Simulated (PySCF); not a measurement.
# C3H9FN2Si: what the fields show

```tsv
atom	x (Å)	y (Å)	z (Å)
F	2.8768	0.5795	0.0475
C	1.9277	-0.2106	-0.5530
C	0.6492	-0.2422	0.2831
C	-0.0151	1.1367	0.3655
N	-1.4178	0.8928	0.6151
Si	-1.9423	-0.6020	-0.0521
N	-0.3206	-1.1170	-0.3338
H	1.7362	0.2080	-1.5460
H	2.3615	-1.2118	-0.6472
H	0.9128	-0.5762	1.2990
H	0.4222	1.7284	1.1754
H	0.1451	1.6758	-0.5790
H	-1.9761	1.7289	0.6352
H	-2.7154	-1.2884	0.9843
H	-2.6072	-0.6087	-1.3580
H	-0.0446	-2.0843	-0.3475
```

Geometry: GFN2-xTB.

Theory: PySCF 2.14.0, PBE0/pcSseg-1, SCF density, gas phase, non-relativistic.

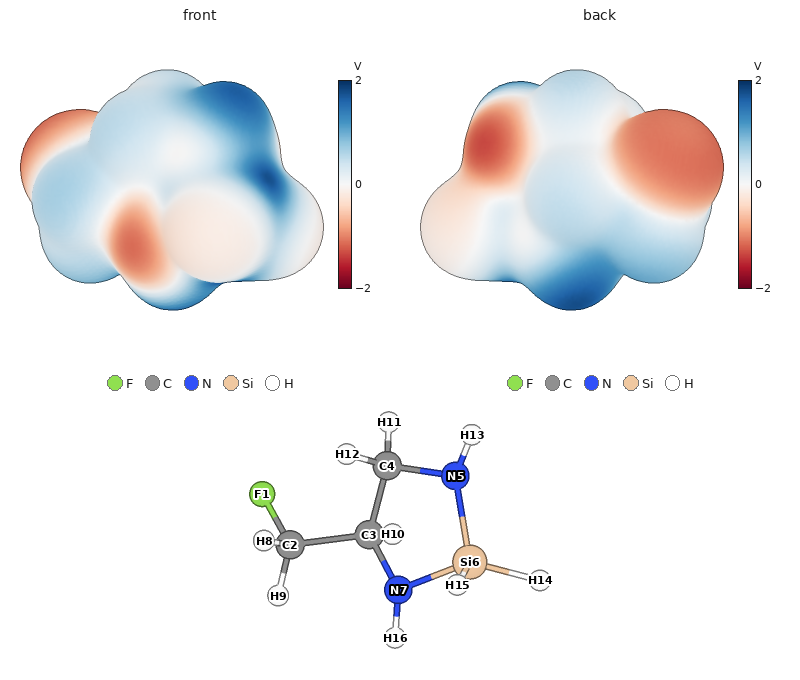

Figure 1. The electrostatic potential painted on the density surface at 0.002 e/bohr³, seen from the front and from behind; the colour scale runs from red (negative) to blue (positive). The bare structure is drawn below in the same view.

### Where is the surface potential most negative and most positive?

The most negative region (about −1.3 V) lies over N5, the most positive (about +1.7 V) over Si6 and H16. N5 is a likely acceptor of a hydrogen bond.

### How polar is the molecule by this calculation?

Its dipole moment is 1.28 D.

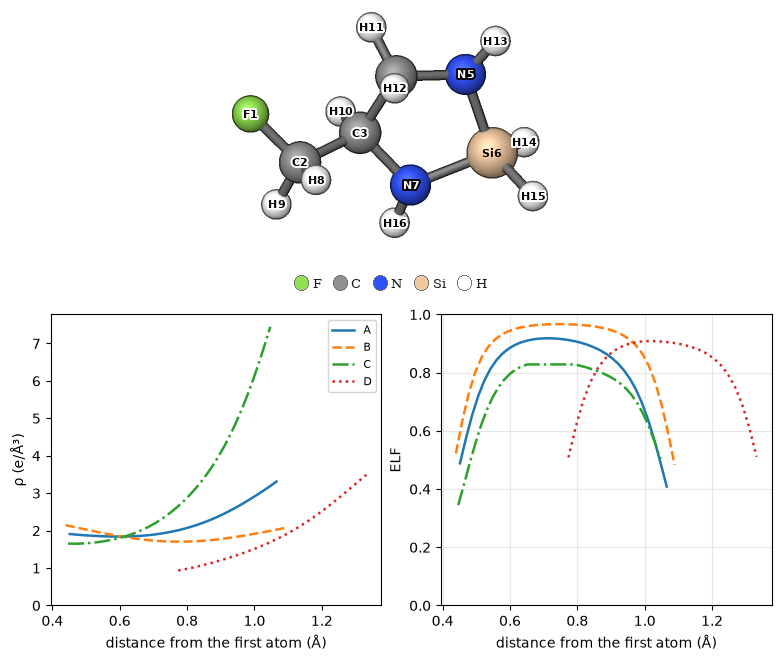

Figure 2. Electron density and electron localisation function along straight lines between neighbouring atoms. The curves leave out the atomic cores. The structure is drawn too.

### Which curve belongs to which contact (C–C, C–F, C–N and Si–N)? The first atom named is at distance zero.

Curve A: C–N (1.44 Å): ρ is about 1.9 e/Å³ halfway; the ELF peaks at about 0.90 between the atoms (localised, covalent bonding). Curve B: C–C (1.53 Å): ρ at the midpoint is about 1.7 e/Å³; the ELF peaks at about 0.95 between the atoms: a covalent bond. Curve C: C–F (1.37 Å): ρ at the midpoint is about 2.1 e/Å³, with its minimum of 1.7 e/Å³ about 0.5 Å from C; the ELF peaks at about 0.85 between the atoms, as expected for a polar covalent bond. Curve D: Si–N (1.72 Å): the density is about 1.1 e/Å³ at the midpoint; the ELF peaks at about 0.90 between the atoms, as expected for a shared but strongly polarised pair.

The PBE0/pcSseg-1 NMR shielding run behind this (16 atoms in its input) took 26 s (wall time) on one thread of Intel Xeon Platinum 8488C, with a peak memory of 0.77 GiB. The host was shared with other jobs.
